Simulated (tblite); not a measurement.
**Energy and gradient calculation of CH₃ClFGa**

System: CH₃ClFGa, SMILES [CH3][Ga]([F])[Cl].
Method: GFN1-xTB, U-SCC (tblite 0.8.0).

The geometry comes from this level: GFN2-xTB.

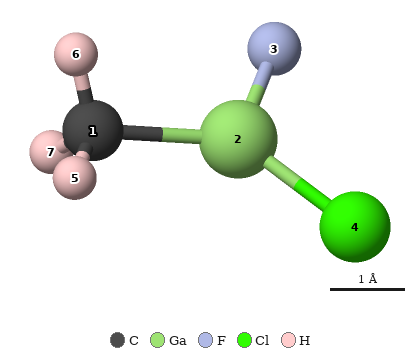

*The structure (ball-and-stick view, seen at a tilt; atoms are numbered from 1 in the order of the input). Sticks mark near contacts.*

## The input (job.py)
```python
import json
import numpy as np
from tblite.interface import Calculator

symbols = ["C", "Ga", "F", "Cl", "H", "H", "H"]
numbers = np.array([6, 31, 9, 17, 1, 1, 1])
positions = np.array([  # bohr
    [-0.188425, 1.916560, -0.246628],
    [0.090915, -1.894961, 0.154636],
    [2.573901, -2.744959, 2.240062],
    [-1.836266, -5.039352, -1.250564],
    [-1.904995, 2.410043, -1.267402],
    [-0.201275, 2.753180, 1.635350],
    [1.466144, 2.599507, -1.265474],
])

tb = Calculator("GFN1-xTB", numbers, positions, charge=0, uhf=0)
tb.set("accuracy", 0.1)
tb.add("spin-polarization", 1.0)
sp = tb.singlepoint()

print(f"E(total): {sp.get('energy') * 627.5095:.8f} kcal/mol")
eps = np.atleast_2d(sp.get("orbital-energies")) * 27.211386
occ = np.atleast_2d(sp.get("orbital-occupations"))
filled = occ.sum(axis=0) if eps.shape[0] == 1 else occ[0]
homo = np.nonzero(filled > 0.5)[0].max()
print("  MO   occupation   energy/eV")
for i in range(max(0, homo - 4), min(eps.shape[1], homo + 5)):
    print(f"{i + 1:4d} {filled[i]:10.4f} {eps[0, i]:12.4f}")
mu = sp.get("dipole") * 2.541746
print(f"dipole: {np.linalg.norm(mu):.4f} D, components " + " ".join(f"{c:.4f}" for c in mu))
q = sp.get("charges")
g = sp.get("gradient")
print("atom     charge      dE/dx        dE/dy        dE/dz   (Eh/bohr)")
for i, s in enumerate(symbols):
    print(f"{s:<2}{i + 1:<3} {q[i]:9.4f} {g[i, 0]:12.7f} {g[i, 1]:12.7f} {g[i, 2]:12.7f}")
print(f"gradient norm {np.linalg.norm(g):.6f} Eh/bohr")
out = {k: np.asarray(sp.get(k)).tolist() for k in ("energy", "gradient", "charges", "dipole", "orbital-energies", "orbital-occupations")}
out.update(symbols=symbols, positions=(positions * 0.529177210903).tolist())
json.dump(out, open("results.json", "w"))
```

Run as:
```bash
python job.py
```

## Log
```
------------------------------------------------------------
  cycle        total energy    energy error   density error
------------------------------------------------------------
      1     -14.47093264540  -1.4539153E+01   3.6314101E-01
      2     -14.53627300169  -6.5340356E-02   2.0258846E-01
      3     -14.53112588588   5.1471158E-03   5.7038877E-02
      4     -14.52371293671   7.4129492E-03   7.4122504E-02
      5     -14.54180061384  -1.8087677E-02   1.5057212E-02
      6     -14.54265556228  -8.5494844E-04   4.6141080E-03
      7     -14.54273773514  -8.2172864E-05   9.5859980E-04
      8     -14.54274060414  -2.8689984E-06   3.7251650E-04
      9     -14.54274110307  -4.9892760E-07   1.0410972E-04
     10     -14.54274114452  -4.1458058E-08   5.0379466E-06
     11     -14.54274114460  -7.4743767E-11   2.0857431E-06
     12     -14.54274114462  -1.7216450E-11   3.1177486E-07
------------------------------------------------------------

 total:                                   0.037 sec
E(total): -9125.70822429 kcal/mol
  MO   occupation   energy/eV
   8     1.0000     -13.2438
   9     1.0000     -13.2214
  10     1.0000     -12.9578
  11     1.0000     -12.7328
  12     1.0000     -12.0875
  13     0.0000      -6.5144
  14     0.0000      -4.2284
  15     0.0000      -3.6272
  16     0.0000      -3.2019
dipole: 3.7983 D, components -1.4951 3.1922 -1.4148
atom     charge      dE/dx        dE/dy        dE/dz   (Eh/bohr)
C 1     -0.1573   -0.0010325    0.0212373   -0.0019743
Ga2      0.5070   -0.0146552   -0.0222276   -0.0107653
F 3     -0.3784    0.0082443   -0.0011151    0.0068775
Cl4     -0.1308    0.0060223    0.0091534    0.0044456
H 5      0.0444    0.0000382   -0.0025344    0.0000268
H 6      0.0588    0.0010682   -0.0024919    0.0004157
H 7      0.0563    0.0003148   -0.0020217    0.0009740
gradient norm 0.039448 Eh/bohr
```

## Summary

| quantity | value |
| --- | --- |
| outcome | converged |
| total energy | −14.542741 hartree |
| basis functions | 32 |
| largest force | 1.477 eV/Å |
| HOMO | −12.09 eV |
| LUMO | −6.51 eV |
| dipole moment | 3.80 D |
| hardware | 1 thread of Intel Xeon @ 2.50GHz (Skylake/Cascade Lake), 189 GiB of memory available, shared host |
| wall time | 0.63 s |
| peak memory | 0.066 GiB |
